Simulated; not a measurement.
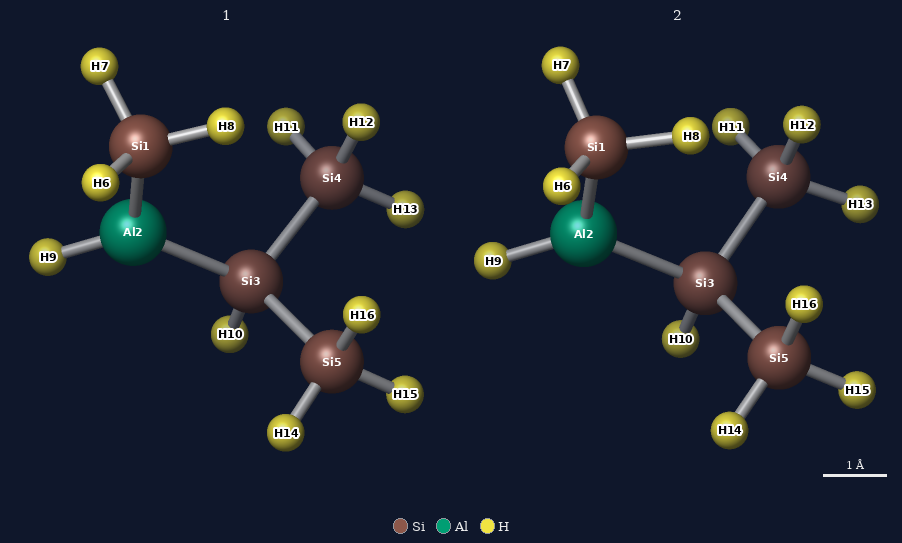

Two geometries of AlSi$_{4}$H$_{11}$, drawn at one scale. One is the start of a relaxation, the other its converged end. Style: ball-and-stick. Shown from a free direction.

All numbers below come from RKS r2SCAN-D4/STO-3G. (no spin polarisation; force threshold 0.015 eV/Å; at most 40 steps)

Which one is relaxed?

Answer. Structure 1 is the relaxed one. The run was meant to prepare an end point of a later path (torsion) calculation, from a guessed geometry; whether the relaxed structure still is that end point isn't judged here. H8 moves most after the best rigid fit: 0.34 Å. Largest moves by element: H 0.34 Å, Si 0.09 Å, Al 0.05 Å. Some distances before and after: Al2–H9 1.599 → 1.507 Å, Si1–H8 1.526 → 1.448 Å, Si4–H12 1.518 → 1.447 Å, Al2–Si3 2.355 → 2.294 Å. Among the angles between lasting bonds that change: Al2–Si1–H8 106.2° → 114.3°, H6–Si1–H7 112.5° → 105.5°, H11–Si4–H13 114.1° → 107.2°. After 5 geometry steps the energy has fallen by 59.5 kJ/mol. The largest force component goes from 2.9 to 0.0033 eV/Å.

Limits of the set-up: STO-3G is a minimal basis, so the numbers are rough.

Cost: the r2SCAN-D4/STO-3G relaxation behind this (16 atoms in its input) took 49 s of wall time on one thread of Arm Neoverse V2, with a peak memory of 0.16 GiB. Command: `dft run input.yaml --threads 1 --pin off --max-ram 2048MiB --backend cpu --events-out ev --progress --plain --runs-dir out`. The host was shared with other jobs. The program was a development build.
